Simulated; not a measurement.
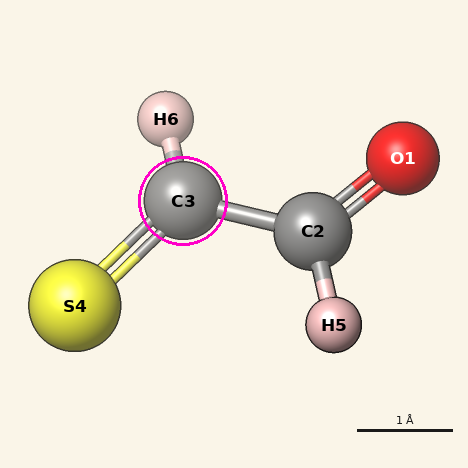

Figure made from data computed with an electronic-structure code.

Orthographic view. Distant atoms are faded towards the background colour. Geometry: atoms displaced at random (about 0.03 Å) from a stationary point of GFN2-xTB.

Question: Name the neighbours of the circled atom.

Answer: The circled atom is C3; it is bonded to C2, S4, H6.

Question: Which atom is farthest from the viewer?

Answer: H6, 0.7 Å behind the mean position.

Question: Which two atoms are farthest apart in space?

Answer: O1 and S4, 3.80 Å.

Question: Which atom is nearest the viewer?

Answer: H5, 0.6 Å in front of the mean position.

Time and hardware: the CCSD(T)/def2-TZVPP run behind this (6 atoms in its input) took 83 s (wall time) on 4 threads (processor not recorded). The program was a development build.
